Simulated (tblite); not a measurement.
# Geometry relaxation of Si4N2H11F (part 1 of 2)

- system: Si4N2H11F, SMILES F[Si]([SiH3])(N[SiH3])N[SiH3]
- method: GFN2-xTB geometry optimisation, gas phase (tblite 0.8.0)

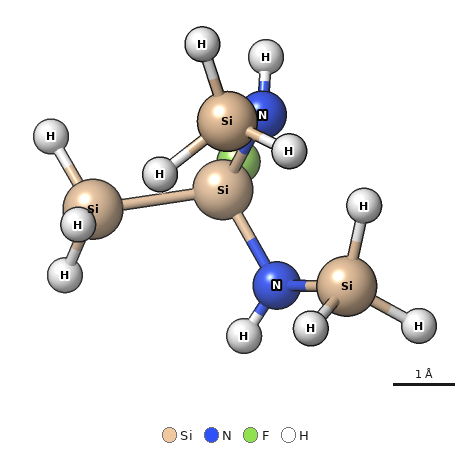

**Figure 1.** The starting structure (ball-and-stick view, seen at a tilt).

### Input file
```
{"job": {"kind": "relax", "xc": "GFN2-xTB", "basis": "xTB"}, "charge": 0, "multiplicity": 1}
Si    -0.426650    -0.189825     1.186377
Si    -2.088260     1.195218     1.629357
N      1.054054     0.334149     2.162580
Si     2.488919     0.928444     1.203827
N      0.017310    -0.111597    -0.575840
Si     0.052546     1.553783    -1.324633
F     -0.831426    -1.729909     1.608574
H     -3.270790     0.684888     0.972218
H     -2.314927     1.241075     3.044529
H     -1.803480     2.489772     1.133951
H      0.856967     0.827979     3.017795
H      2.550472     2.345810     1.291288
H      3.678433     0.374549     1.742403
H      2.348303     0.530873    -0.152497
H     -0.406970    -0.838332    -1.166711
H      1.381070     1.947568    -1.542342
H     -0.571496     2.487040    -0.450699
H     -0.657790     1.567487    -2.562590
```

The first line tells a small driver script what to run in tblite; the rest is the geometry in Å.

Launch command:
```bash
OMP_NUM_THREADS=1 python <driver script> task.json out
```

### The program's output
```
step      E/eV     max force
  0    -631.54855    2.792
  1    -631.93470    1.279
  2    -632.11629    0.856
  3    -632.16841    0.694
  4    -632.28946    0.873
  5    -632.37356    0.953
  6    -632.48734    1.056
  7    -632.54407    0.562
  8    -632.58125    0.458
  9    -632.61648    0.498
 10    -632.65695    0.742
 11    -632.69445    0.627
 12    -632.72397    0.429
 13    -632.74931    0.293
 14    -632.76924    0.419
 15    -632.78506    0.387
 16    -632.79627    0.295
 17    -632.80370    0.258
 18    -632.81099    0.289
 19    -632.82432    0.349
 20    -632.83852    0.247
 21    -632.84919    0.263
 22    -632.85801    0.223
 23    -632.86569    0.245
 24    -632.87059    0.136
 25    -632.87423    0.137
 26    -632.87766    0.156
 27    -632.88124    0.197
 28    -632.88463    0.147
 29    -632.88695    0.111
 30    -632.88855    0.095
 31    -632.89041    0.143
 32    -632.89249    0.135
 33    -632.89416    0.075
 34    -632.89534    0.077
 35    -632.89635    0.105
 36    -632.89740    0.112
 37    -632.89850    0.075
 38    -632.89949    0.061
 39    -632.90030    0.091
 40    -632.90094    0.076
 41    -632.90138    0.049
 42    -632.90168    0.046
 43    -632.90201    0.044
 44    -632.90247    0.061
 45    -632.90297    0.066
 46    -632.90331    0.040
 47    -632.90349    0.027
 48    -632.90364    0.030
 49    -632.90388    0.035
 50    -632.90423    0.055
 51    -632.90460    0.059
 52    -632.90488    0.043
 53    -632.90509    0.034
 54    -632.90530    0.029
 55    -632.90555    0.044
 56    -632.90587    0.056
 57    -632.90629    0.070
 58    -632.90677    0.073
 59    -632.90717    0.046
 60    -632.90742    0.041
 61    -632.90761    0.036
 62    -632.90783    0.036
 63    -632.90814    0.044
 64    -632.90854    0.042
 65    -632.90886    0.029
 66    -632.90904    0.026
 67    -632.90915    0.028
 68    -632.90930    0.028
 69    -632.90953    0.033
 70    -632.90986    0.036
 71    -632.91019    0.040
 72    -632.91046    0.036
 73    -632.91068    0.032
 74    -632.91094    0.041
 75    -632.91137    0.054
 76    -632.91199    0.058
 77    -632.91257    0.052
 78    -632.91300    0.036
 79    -632.91326    0.042
 80    -632.91344    0.040
 81    -632.91365    0.057
 82    -632.91392    0.036
 83    -632.91431    0.034
 84    -632.91470    0.046
 85    -632.91490    0.048
 86    -632.91525    0.040
 87    -632.91552    0.047
 88    -632.91591    0.061
 89    -632.91636    0.066
 90    -632.91683    0.058
 91    -632.91721    0.049
 92    -632.91746    0.044
 93    -632.91767    0.050
 94    -632.91793    0.058
 95    -632.91821    0.049
 96    -632.91846    0.052
 97    -632.91875    0.049
 98    -632.91913    0.038
 99    -632.91940    0.041
100    -632.91972    0.041
101    -632.91998    0.044
102    -632.92025    0.036
103    -632.92054    0.043
104    -632.92079    0.029
105    -632.92092    0.034
106    -632.92099    0.031
107    -632.92105    0.036
108    -632.92113    0.035
109    -632.92125    0.031
110    -632.92132    0.035
111    -632.92137    0.025
112    -632.92142    0.016
113    -632.92147    0.014
114    -632.92152    0.019
115    -632.92156    0.017
116    -632.92160    0.013
117    -632.92165    0.015
118    -632.92170    0.018
119    -632.92178    0.026
120    -632.92188    0.025
121    -632.92197    0.020
122    -632.92205    0.019
123    -632.92213    0.028
124    -632.92223    0.040
125    -632.92235    0.042
126    -632.92250    0.031
127    -632.92265    0.033
128    -632.92283    0.038
129    -632.92306    0.054
130    -632.92342    0.069
131    -632.92361    0.082
132    -632.92408    0.050
133    -632.92440    0.049
134    -632.92495    0.058
135    -632.92557    0.061
136    -632.92617    0.078
137    -632.92669    0.053
138    -632.92707    0.151
139    -632.92787    0.060
140    -632.92897    0.091
141    -632.92970    0.101
142    -632.93037    0.098
143    -632.93131    0.078
144    -632.93242    0.058
145    -632.93301    0.047
146    -632.93338    0.057
147    -632.93380    0.063
148    -632.93437    0.063
149    -632.93522    0.082
150    -632.93625    0.068
151    -632.93725    0.117
152    -632.93848    0.075
153    -632.93961    0.071
154    -632.94027    0.078
155    -632.94082    0.053
156    -632.94153    0.057
157    -632.94261    0.069
158    -632.94374    0.114
159    -632.94385    0.167
160    -632.94569    0.081
161    -632.94658    0.064
162    -632.94858    0.105
163    -632.95011    0.155
164    -632.95213    0.190
165    -632.95353    0.135
166    -632.95493    0.099
167    -632.95559    0.079
168    -632.95659    0.097
169    -632.95849    0.115
170    -632.96001    0.118
171    -632.96118    0.143
172    -632.96246    0.075
173    -632.96317    0.066
174    -632.96392    0.082
175    -632.96452    0.070
176    -632.96508    0.070
177    -632.96558    0.071
178    -632.96607    0.077
179    -632.96658    0.070
180    -632.96711    0.061
181    -632.96760    0.059
182    -632.96802    0.069
183    -632.96839    0.061
184    -632.96874    0.048
185    -632.96910    0.077
186    -632.96957    0.085
187    -632.97012    0.077
188    -632.97071    0.052
189    -632.97105    0.039
190    -632.97135    0.049
191    -632.97163    0.045
192    -632.97193    0.045
193    -632.97224    0.055
194    -632.97261    0.069
195    -632.97314    0.082
196    -632.97353    0.061
197    -632.97383    0.041
198    -632.97399    0.041
199    -632.97415    0.042
200    -632.97435    0.041
201    -632.97435    0.041
202    -632.97850    0.045
203    -632.97929    0.120
204    -632.97962    0.054
205    -632.98031    0.044
206    -632.98063    0.043
207    -632.98084    0.024
208    -632.98100    0.009
209    -632.98110    0.021
210    -632.98113    0.008
211    -632.98114    0.013
212    -632.98115    0.003
```

### Trajectory as extended XYZ (Å, eV, eV/Å), 27 of the 28 frames kept, from step=0 to step=212
```
18
Properties=species:S:1:pos:R:3:forces:R:3 step=0 energy=-631.54855
Si   -0.4266   -0.1898    1.1864    2.7410  -0.4170  -0.3320
Si   -2.0883    1.1952    1.6294   -0.8690  -0.4330   0.3380
N     1.0541    0.3341    2.1626   -0.1590  -0.2510  -2.5440
Si    2.4889    0.9284    1.2038   -1.7060  -0.8680   1.3490
N     0.0173   -0.1116   -0.5758   -0.9210   0.9360   0.5020
Si    0.0525    1.5538   -1.3246   -0.5720  -2.2600   0.6090
F    -0.8314   -1.7299    1.6086    0.4450   0.5870  -0.3960
H    -3.2708    0.6849    0.9722   -0.5070   0.0450  -0.1150
H    -2.3149    1.2411    3.0445   -0.2590   0.1870   0.6450
H    -1.8035    2.4898    1.1340   -0.0720   1.0650  -0.0630
H     0.8570    0.8280    3.0178    0.0000  -0.0680  -0.0480
H     2.5505    2.3458    1.2913   -0.0170   1.0530   0.1220
H     3.6784    0.3745    1.7424    0.7750  -0.4680   0.5510
H     2.3483    0.5309   -0.1525    0.1280  -0.3700  -0.5000
H    -0.4070   -0.8383   -1.1667    0.3760   0.5470   0.5220
H     1.3811    1.9476   -1.5423    1.2590   0.3400  -0.3190
H    -0.5715    2.4870   -0.4507   -0.2170   0.5930   0.3480
H    -0.6578    1.5675   -2.5626   -0.4230  -0.2180  -0.6690
18
Properties=species:S:1:pos:R:3:forces:R:3 step=8 energy=-632.58125
Si   -0.3984   -0.0919    1.1660    0.1180  -0.1110  -0.1940
Si   -2.1983    1.1871    1.7082    0.0210  -0.0440   0.0330
N     1.0860    0.3719    1.9072   -0.2920   0.0240   0.3230
Si    2.5823    0.9425    1.2480   -0.2840  -0.2170   0.0640
N    -0.1874    0.0409   -0.5393   -0.1260  -0.1830   0.0070
Si    0.0437    1.5211   -1.3850   -0.0850   0.0210  -0.0690
F    -0.5885   -1.6817    1.4512    0.0150   0.0380  -0.0800
H    -3.3920    0.7284    0.9947   -0.1130   0.0280   0.1330
H    -2.4196    1.2950    3.1470   -0.1730  -0.0660   0.1620
H    -1.9510    2.5601    1.2785   -0.1120   0.1860   0.0360
H     0.8880    0.6403    2.8552    0.3410   0.0290   0.3050
H     2.5153    2.4024    1.3533    0.2520   0.0440   0.0000
H     3.7095    0.2892    1.9141    0.0120   0.1320   0.1680
H     2.4732    0.4282   -0.0967    0.3210  -0.0110  -0.2710
H    -0.3083   -0.8156   -1.0473    0.1090  -0.0290  -0.1900
H     1.4350    1.8962   -1.6167    0.1000  -0.0560  -0.1760
H    -0.5220    2.5251   -0.5010   -0.0570   0.2500  -0.0210
H    -0.7111    1.3997   -2.6196   -0.0480  -0.0350  -0.2310
18
Properties=species:S:1:pos:R:3:forces:R:3 step=16 energy=-632.79627
Si   -0.4201   -0.0428    1.1462    0.0030  -0.0220  -0.0370
Si   -2.2465    1.2034    1.7778   -0.1190   0.0460   0.0270
N     1.0595    0.4180    1.9165   -0.0420  -0.0120   0.1040
Si    2.5861    0.8960    1.2599    0.0250  -0.0320   0.0680
N    -0.3110    0.0820   -0.5738    0.0990  -0.1030  -0.0270
Si    0.0005    1.5252   -1.4644   -0.0320   0.0080  -0.0670
F    -0.4783   -1.6611    1.3311   -0.1470   0.0450   0.0710
H    -3.4855    0.7716    1.1076    0.0840  -0.0310   0.0850
H    -2.5499    1.2627    3.2192    0.0640  -0.1280  -0.0480
H    -2.0984    2.6206    1.4039    0.0370  -0.0580   0.0220
H     1.0127    0.5373    2.9181   -0.0860  -0.0690  -0.0810
H     2.6310    2.3483    1.3602    0.0720   0.2710  -0.0940
H     3.6572    0.3321    2.0708    0.0900  -0.1170   0.1700
H     2.7018    0.4006   -0.0979    0.0100  -0.0420  -0.1130
H    -0.1935   -0.7865   -1.0798    0.0110   0.1570   0.1520
H     1.4108    1.8069   -1.7436    0.0610  -0.0550  -0.0690
H    -0.4961    2.6055   -0.6192   -0.0870   0.0660  -0.0670
H    -0.7240    1.3192   -2.7150   -0.0420   0.0760  -0.0980
18
Properties=species:S:1:pos:R:3:forces:R:3 step=24 energy=-632.87059
Si   -0.4227    0.0052    1.1428    0.0270   0.0630  -0.1180
Si   -2.2609    1.1986    1.8125   -0.1230   0.0230   0.0380
N     1.0671    0.4388    1.9179   -0.0590  -0.0290   0.0340
Si    2.6249    0.9040    1.3027   -0.0750  -0.0820   0.0530
N    -0.2880    0.1350   -0.5746    0.0110  -0.0720  -0.0450
Si   -0.0255    1.5400   -1.5456    0.0160  -0.0380  -0.0080
F    -0.5763   -1.6062    1.3467   -0.0130   0.1110   0.0180
H    -3.5137    0.7429    1.1897    0.0790   0.0100  -0.0190
H    -2.5484    1.1402    3.2555    0.0940   0.0060  -0.0090
H    -2.1261    2.6259    1.4707   -0.0220  -0.0910   0.0720
H     0.9933    0.4445    2.9257    0.1010   0.0190  -0.0870
H     2.7380    2.3661    1.2773   -0.0230   0.0560   0.0540
H     3.6147    0.3113    2.2075   -0.0020   0.0300   0.0210
H     2.7944    0.3965   -0.0540   -0.0140  -0.0820   0.0140
H    -0.1156   -0.7436   -1.0393    0.0020   0.0430   0.0030
H     1.3971    1.7206   -1.8485    0.0370   0.0540  -0.0250
H    -0.5431    2.6599   -0.7638    0.0040   0.0230  -0.0280
H    -0.7528    1.3593   -2.8055   -0.0380  -0.0430   0.0330
18
Properties=species:S:1:pos:R:3:forces:R:3 step=32 energy=-632.89249
Si   -0.4323    0.0638    1.1169    0.1120  -0.0580  -0.0490
Si   -2.2787    1.1889    1.8406   -0.0910   0.0910   0.0150
N     1.0624    0.4474    1.9059    0.0180   0.0140   0.0370
Si    2.6324    0.8979    1.3219    0.0050  -0.0560   0.0170
N    -0.2788    0.1551   -0.5998    0.0190  -0.0340  -0.0070
Si   -0.0234    1.5420   -1.5961   -0.0100  -0.0070  -0.0180
F    -0.6214   -1.5350    1.3556   -0.0140  -0.0650  -0.0040
H    -3.5201    0.7266    1.2042    0.0390   0.0090   0.0370
H    -2.5033    1.0891    3.2909    0.0160  -0.0220  -0.0140
H    -2.1668    2.6222    1.5473   -0.0370   0.0360   0.0280
H     1.0139    0.4013    2.9128   -0.0380   0.0040  -0.0410
H     2.7591    2.3606    1.2835   -0.0320   0.0170   0.0020
H     3.5865    0.3275    2.2797    0.0030   0.0270  -0.0090
H     2.8347    0.3401   -0.0120   -0.0030  -0.0200   0.0120
H    -0.0746   -0.7278   -1.0433   -0.0150   0.0310   0.0260
H     1.3968    1.7193   -1.9094    0.0380   0.0390  -0.0340
H    -0.5443    2.6834   -0.8526   -0.0010   0.0470   0.0450
H    -0.7857    1.3366   -2.8285   -0.0100  -0.0510  -0.0430
18
Properties=species:S:1:pos:R:3:forces:R:3 step=40 energy=-632.90094
Si   -0.4315    0.0798    1.1015    0.0340   0.0070  -0.0250
Si   -2.2731    1.2065    1.8542   -0.0700   0.0190   0.0230
N     1.0589    0.4505    1.9022    0.0030  -0.0310   0.0110
Si    2.6396    0.8856    1.3388   -0.0170  -0.0090   0.0020
N    -0.2587    0.1730   -0.6124   -0.0040   0.0020   0.0120
Si   -0.0257    1.5466   -1.6335    0.0100  -0.0100   0.0030
F    -0.6447   -1.5178    1.3446    0.0060   0.0000  -0.0310
H    -3.5156    0.7242    1.2369    0.0210   0.0190   0.0040
H    -2.4733    1.0456    3.3028    0.0200   0.0050   0.0020
H    -2.2221    2.6543    1.6136    0.0170  -0.0190   0.0040
H     0.9989    0.3769    2.9049   -0.0140   0.0120   0.0410
H     2.7511    2.3485    1.2817   -0.0140   0.0220  -0.0270
H     3.5830    0.3504    2.3248    0.0050  -0.0030   0.0070
H     2.8642    0.2954    0.0225    0.0020  -0.0020   0.0010
H    -0.0556   -0.7132   -1.0467   -0.0010  -0.0190  -0.0160
H     1.3897    1.7407   -1.9676    0.0170   0.0090  -0.0200
H    -0.5335    2.7004   -0.8953   -0.0230   0.0010   0.0070
H    -0.7954    1.2917   -2.8553    0.0070  -0.0020   0.0010
18
Properties=species:S:1:pos:R:3:forces:R:3 step=48 energy=-632.90364
Si   -0.4283    0.0842    1.0975    0.0110  -0.0190  -0.0200
Si   -2.2699    1.2108    1.8607   -0.0140  -0.0040   0.0040
N     1.0594    0.4300    1.9157   -0.0150   0.0110  -0.0090
Si    2.6335    0.8826    1.3476   -0.0120  -0.0140  -0.0050
N    -0.2444    0.1743   -0.6157    0.0060   0.0160   0.0040
Si   -0.0185    1.5466   -1.6390   -0.0020   0.0040  -0.0160
F    -0.6515   -1.5147    1.3204   -0.0060  -0.0200  -0.0050
H    -3.5131    0.7321    1.2432    0.0140   0.0140   0.0150
H    -2.4509    1.0368    3.3106    0.0010   0.0090  -0.0060
H    -2.2226    2.6603    1.6301    0.0220  -0.0190   0.0050
H     0.9815    0.3862    2.9195    0.0160   0.0060   0.0050
H     2.7304    2.3463    1.2604   -0.0140   0.0060   0.0020
H     3.5848    0.3606    2.3330   -0.0040   0.0170   0.0160
H     2.8622    0.2844    0.0358   -0.0040  -0.0150  -0.0040
H    -0.0572   -0.7141   -1.0539    0.0020   0.0020   0.0160
H     1.3910    1.7583   -1.9902    0.0090  -0.0010   0.0140
H    -0.5420    2.6937   -0.9005   -0.0050   0.0040   0.0030
H    -0.7882    1.2807   -2.8576   -0.0060   0.0000  -0.0160
18
Properties=species:S:1:pos:R:3:forces:R:3 step=56 energy=-632.90587
Si   -0.4296    0.0764    1.0941    0.0130  -0.0150  -0.0400
Si   -2.2605    1.2057    1.8719    0.0020   0.0100   0.0130
N     1.0521    0.4206    1.9221   -0.0040  -0.0040   0.0000
Si    2.6232    0.8771    1.3507   -0.0020   0.0060   0.0010
N    -0.2285    0.1831   -0.6164   -0.0120   0.0090  -0.0360
Si   -0.0169    1.5492   -1.6526   -0.0010   0.0160   0.0050
F    -0.6578   -1.5261    1.2850    0.0060  -0.0140   0.0170
H    -3.5132    0.7500    1.2621   -0.0160  -0.0070  -0.0040
H    -2.4329    1.0339    3.3219   -0.0030  -0.0060   0.0160
H    -2.1940    2.6538    1.6498    0.0170   0.0210  -0.0060
H     0.9744    0.3965    2.9266   -0.0140  -0.0060  -0.0020
H     2.6986    2.3397    1.2376   -0.0010   0.0200  -0.0090
H     3.5726    0.3922    2.3566    0.0000   0.0060   0.0040
H     2.8605    0.2569    0.0513    0.0080  -0.0200  -0.0030
H    -0.0496   -0.7074   -1.0541    0.0070   0.0050   0.0030
H     1.3959    1.7698   -1.9980   -0.0450  -0.0060   0.0200
H    -0.5553    2.6927   -0.9148    0.0130  -0.0160  -0.0270
H    -0.7828    1.2747   -2.8761    0.0310   0.0050   0.0470
18
Properties=species:S:1:pos:R:3:forces:R:3 step=64 energy=-632.90854
Si   -0.4345    0.0569    1.0804   -0.0220   0.0070   0.0210
Si   -2.2457    1.2034    1.8844    0.0190   0.0030   0.0200
N     1.0397    0.4065    1.9197    0.0030   0.0050  -0.0080
Si    2.6068    0.8781    1.3509    0.0140   0.0120   0.0070
N    -0.2338    0.1818   -0.6282    0.0000   0.0080   0.0010
Si   -0.0163    1.5561   -1.6526   -0.0090   0.0020   0.0130
F    -0.6502   -1.5488    1.2604   -0.0030   0.0070   0.0070
H    -3.5131    0.7744    1.2864   -0.0150   0.0030  -0.0110
H    -2.4154    1.0321    3.3371    0.0160  -0.0030  -0.0270
H    -2.1390    2.6514    1.6649   -0.0070  -0.0050   0.0050
H     0.9479    0.4018    2.9232    0.0060  -0.0080  -0.0030
H     2.6585    2.3411    1.1990   -0.0010  -0.0370  -0.0200
H     3.5565    0.4394    2.3785   -0.0110   0.0120   0.0000
H     2.8652    0.2128    0.0762    0.0070   0.0140   0.0110
H    -0.0320   -0.7027   -1.0677    0.0010  -0.0020  -0.0180
H     1.3966    1.7847   -1.9832   -0.0060   0.0010   0.0180
H    -0.5702    2.7024   -0.9319    0.0080  -0.0280  -0.0040
H    -0.7647    1.2676   -2.8800    0.0010   0.0090  -0.0110
18
Properties=species:S:1:pos:R:3:forces:R:3 step=72 energy=-632.91046
Si   -0.4439    0.0488    1.0667    0.0110   0.0080   0.0080
Si   -2.2373    1.2054    1.8953    0.0310  -0.0090  -0.0110
N     1.0274    0.3980    1.9136    0.0130  -0.0020  -0.0050
Si    2.5973    0.8740    1.3579   -0.0080   0.0220  -0.0210
N    -0.2408    0.1812   -0.6417    0.0000  -0.0020   0.0020
Si   -0.0209    1.5587   -1.6614    0.0080   0.0060   0.0190
F    -0.6539   -1.5576    1.2484   -0.0100   0.0190  -0.0100
H    -3.5192    0.8051    1.3063    0.0020   0.0080   0.0060
H    -2.3764    1.0139    3.3479   -0.0140  -0.0030  -0.0130
H    -2.1072    2.6545    1.6985   -0.0150  -0.0010   0.0010
H     0.9309    0.3872    2.9165    0.0000  -0.0110  -0.0020
H     2.6258    2.3256    1.1303    0.0000   0.0080   0.0060
H     3.5325    0.4989    2.4220   -0.0130   0.0070   0.0030
H     2.8963    0.1742    0.1122    0.0150  -0.0310  -0.0110
H    -0.0135   -0.6942   -1.0873   -0.0130  -0.0250   0.0200
H     1.3964    1.7996   -1.9595    0.0020  -0.0020  -0.0050
H    -0.5885    2.7003   -0.9475   -0.0220  -0.0050   0.0090
H    -0.7489    1.2654   -2.9006    0.0140   0.0120   0.0030
18
Properties=species:S:1:pos:R:3:forces:R:3 step=80 energy=-632.91344
Si   -0.4478    0.0410    1.0504   -0.0120  -0.0060   0.0150
Si   -2.2201    1.2130    1.8974    0.0110   0.0000  -0.0040
N     1.0228    0.3854    1.8982   -0.0030  -0.0080  -0.0020
Si    2.5885    0.8759    1.3449   -0.0130   0.0180   0.0010
N    -0.2495    0.1672   -0.6576   -0.0030   0.0040   0.0070
Si   -0.0231    1.5621   -1.6513    0.0210  -0.0050   0.0010
F    -0.6648   -1.5638    1.2331   -0.0150   0.0030   0.0000
H    -3.5204    0.8546    1.3238    0.0010  -0.0160  -0.0050
H    -2.3348    0.9919    3.3465   -0.0340   0.0000   0.0210
H    -2.0780    2.6643    1.7324    0.0050   0.0110  -0.0060
H     0.9253    0.3583    2.9006    0.0130  -0.0100  -0.0060
H     2.5766    2.3124    1.0336    0.0070  -0.0090  -0.0080
H     3.4872    0.5933    2.4664    0.0240   0.0090  -0.0060
H     2.9499    0.1064    0.1559    0.0090  -0.0060   0.0050
H    -0.0154   -0.7086   -1.0992   -0.0130   0.0150  -0.0070
H     1.3987    1.8235   -1.9058    0.0100   0.0160   0.0000
H    -0.6335    2.6807   -0.9341   -0.0040  -0.0150  -0.0050
H    -0.7053    1.2814   -2.9177   -0.0060  -0.0020  -0.0030
```
